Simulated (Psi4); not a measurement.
# wB97X/def2-TZVPPD (core potential) run of KI (SMILES [K][I])

Aim: the vertical ionisation energy of KI at wB97X/def2-TZVPPD (core potential), from 2 runs. 

The results are computed with Psi4 1.11.

3 further runs of the same task are left out: 3 that didn't finish.

## 1. The system as given

KI has 2 atoms, charge 0, and is taken as a singlet. SMILES: `[K][I]`. The bond length is the measured one.

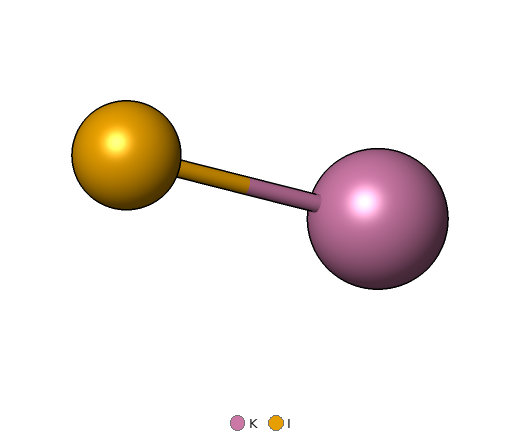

The structure, seen from a chosen angle (potassium pink, iodine amber).

## 2. Energy and gradient at wB97X/def2-TZVPPD (core potential)

ik.xyz reads:

```xyz
2
IK
K      0.000000     0.000000     0.000000
I      0.000000     0.000000     3.047844
```

run.py reads:

```python
import psi4

psi4.set_memory('1600 MB')
psi4.set_num_threads(1)
psi4.set_output_file('output.dat', False)

with open('ik.xyz') as f:
    atoms = ''.join(f.readlines()[2:])
geom = psi4.geometry('0 1\n' + atoms + 'symmetry c1')

options = {'basis': 'def2-TZVPPD', 'puream': True, 'e_convergence': 1e-09, 'd_convergence': 1e-08, 'scf_type': 'pk', 'dft_radial_points': 99, 'dft_spherical_points': 590}
psi4.set_options(options)

E = psi4.gradient('wb97x', molecule=geom)
print('gradient / Eh bohr^-1')
print(E.np.round(6))
```

Started as:

```bash
$ python run.py
```

output.dat:

```text
[...]
    !!!  WARNING: ECP capability is in beta. Please check occupations closely.  !!!
[...]
  Running in c1 symmetry.
[...]
  Nuclear repulsion =   82.471141918106710
[...]
  Multiplicity = 1
[...]
  Nalpha       = 22
  Nbeta        = 22
[...]
    Number of basis functions: 95
[...]
   @RKS iter   1:  -897.21627724610585   -2.20647e+00   1.10913e-02 DIIS/ADIIS
[...]
   @RKS iter  12:  -897.76850459197237   -6.13909e-12   4.76624e-09 DIIS
[...]
    Orbital Energies [Eh]
    ---------------------
    Doubly Occupied:
       1A   -129.767879     2A    -13.315246     3A    -10.656855
       4A    -10.656855     5A    -10.656380     6A     -6.835411
       7A     -4.861153     8A     -4.860594     9A     -4.860594
      10A     -1.918095    11A     -1.917728    12A     -1.917728
      13A     -1.917151    14A     -1.917149    15A     -1.531936
      16A     -0.887315    17A     -0.887315    18A     -0.886075
      19A     -0.703247    20A     -0.292305    21A     -0.280315
      22A     -0.280315
[...]
  @RKS Final Energy:  -897.76850459197237
   => Energetics <=
    Nuclear Repulsion Energy =             82.4711419181067100
    One-Electron Energy =               -1509.2502655607001998
    Two-Electron Energy =                 570.4026997076489351
    DFT Exchange-Correlation Energy =     -41.3920806570277833
    Empirical Dispersion Energy =           0.0000000000000000
    VV10 Nonlocal Energy =                  0.0000000000000000
    Total Energy =                       -897.7685045919723734
[...]
 Multipole Moments:
 ------------------------------------------------------------------------------------
     Multipole            Electronic (a.u.)      Nuclear  (a.u.)        Total (a.u.)
 ------------------------------------------------------------------------------------
 L = 1.  Multiply by 2.5417464519 to convert [e a0] to [Debye]
 Dipole X            :          0.0000002            0.0000000            0.0000002
 Dipole Y            :         -0.0000001            0.0000000           -0.0000001
 Dipole Z            :         45.4534593          -49.9014529           -4.4479936
 Magnitude           :                                                    4.4479936
[...]
  -Total Gradient:
     Atom            X                  Y                   Z
    ------   -----------------  -----------------  -----------------
       1        0.000000001538    -0.000000000785     0.003533957431
       2       -0.000000002727     0.000000001399    -0.004010771846
[...]
```

Standard output:

```text
gradient / Eh bohr^-1
[[ 0.       -0.        0.003534]
 [-0.        0.       -0.004011]]
```

It took 42 s on 1 thread of Intel Xeon Platinum 8259CL at 2.50GHz (Skylake/Cascade Lake), shared host; peak memory 0.7 GiB.

## 3. The doublet cation: the energy at U-wB97X/def2-TZVPPD (core potential)

input.in reads:

```
memory 1600 MB

molecule geom {
  1 2
  K
  I 1 3.047844
  symmetry c1
}

set globals {
  basis                def2-TZVPPD
  reference            uks
  puream               true
  e_convergence        1e-09
  d_convergence        1e-08
  scf_type             pk
  dft_radial_points    99
  dft_spherical_points 590
  maxiter              100
}

e, wfn = energy('wb97x', return_wfn=True)
oeprop(wfn, 'DIPOLE', 'WIBERG_LOWDIN_INDICES', 'LOWDIN_CHARGES', title='WB97X')
```

Started as:

```bash
$ psi4 -n 1 input.in input.out
```

input.out:

```text
[...]
    !!!  WARNING: ECP capability is in beta. Please check occupations closely.  !!!
[...]
  Running in c1 symmetry.
[...]
  Nuclear repulsion =   82.471141918106710
[...]
  Multiplicity = 2
[...]
  Nalpha       = 22
  Nbeta        = 21
[...]
    Number of basis functions: 95
[...]
   @UKS iter   1:  -897.19646501261923   -2.18665e+00   8.67735e-03 ADIIS/DIIS
[...]
   @UKS iter  20:  -897.48651497586343   -1.50067e-11   9.67615e-09 DIIS
[...]
   @S^2 Observed:                7.526061614E-01
[...]
    Orbital Energies [Eh]
    ---------------------
    Alpha Occupied:
       1A   -129.938080     2A    -13.486011     3A    -10.827578
       4A    -10.827482     5A    -10.827202     6A     -7.135545
       7A     -5.173211     8A     -5.154779     9A     -5.153969
      10A     -2.227487    11A     -2.222828    12A     -2.221977
      13A     -2.207229    14A     -2.207124    15A     -1.703205
      16A     -1.063537    17A     -1.057551    18A     -1.056892
      19A     -0.999623    20A     -0.591046    21A     -0.560772
      22A     -0.549541
    Alpha Virtual:
      23A     -0.121698    24A     -0.080984    25A     -0.077762
[...]
  @UKS Final Energy:  -897.48651497586343
   => Energetics <=
    Nuclear Repulsion Energy =             82.4711419181067100
    One-Electron Energy =               -1498.6595263203435024
    Two-Electron Energy =                 559.9971729756667855
    DFT Exchange-Correlation Energy =     -41.2953035492934433
    Empirical Dispersion Energy =           0.0000000000000000
    VV10 Nonlocal Energy =                  0.0000000000000000
    Total Energy =                       -897.4865149758634288
[...]
 Multipole Moments:
 ------------------------------------------------------------------------------------
     Multipole            Electronic (a.u.)      Nuclear  (a.u.)        Total (a.u.)
 ------------------------------------------------------------------------------------
 L = 1.  Multiply by 2.5417464519 to convert [e a0] to [Debye]
 Dipole X            :          0.0000002            0.0000000            0.0000002
 Dipole Y            :         -0.0000001            0.0000000           -0.0000001
 Dipole Z            :         46.2784966          -49.9014529           -3.6229562
 Magnitude           :                                                    3.6229562
[...]
```

It took 32 s on 1 thread of Intel Xeon Platinum 8259CL at 2.50GHz (Skylake/Cascade Lake), shared host; peak memory 0.7 GiB.

## 4. What came out

Level: wB97X/def2-TZVPPD (core potential).

```
                                          quantity          value
                          singlet KI: total energy  -897.76850 Eh
                         singlet KI: dipole moment        11.31 D
                           singlet KI: HOMO energy       -7.63 eV
                           singlet KI: LUMO energy       -0.21 eV
                         singlet KI: HOMO–LUMO gap        7.42 eV
              singlet KI: largest force on an atom     0.206 eV/Å
                      doublet cation: total energy  -897.48651 Eh
doublet cation: HOMO energy (highest over α and β)      -14.63 eV
 doublet cation: LUMO energy (lowest over α and β)       -8.03 eV
                              doublet cation: ⟨S²⟩          0.753
vertical ionisation energy (to the doublet cation)       7.673 eV
```

Removing an electron at fixed nuclei costs 7.67 eV (177 kcal/mol). The negative HOMO energy of the first species, 7.63 eV, lies 0.05 eV below that difference.
